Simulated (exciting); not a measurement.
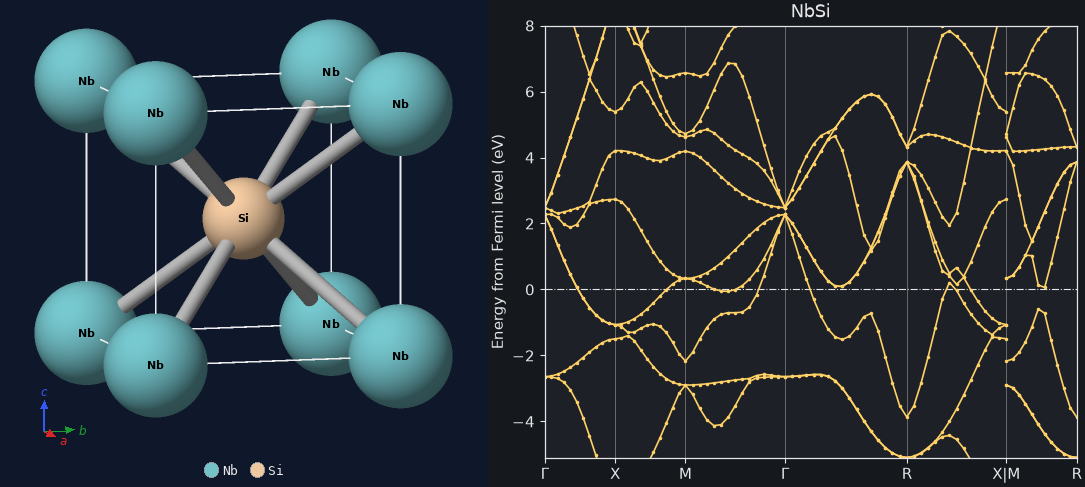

Band structure, beside the structure. Energies are counted from the Fermi level.

The material is CsCl-type NbSi, space group Pm-3m (No. 221), 2 atoms in the cell; cubic a = 3.156 Å.

Level of theory: RPBE, all-electron LAPW+lo, shipped species files, valence relativity iora*, no spin polarisation, no spin-orbit coupling, 8×8×8 k mesh, Methfessel-Paxton smearing of 0.05 eV; code exciting.

Is there a gap at the Fermi level?

Answer. A metal: bands cross the Fermi level along this path.

Which levels at Γ lie nearest to the Fermi level?

Answer. At Γ the nearest levels lie 2.64 eV below and 2.27 eV above the Fermi level.

The cell was built by a generator and needn't be a form met in nature. Bands are joined in order of energy, so crossings between the computed points show as kinks or gaps.

The RPBE band structure behind this (2 atoms in its input) took 38 s on one thread of Arm Neoverse V1. The command was `OMP_NUM_THREADS=1 exciting_smp`. The host was shared, so the time is rough.
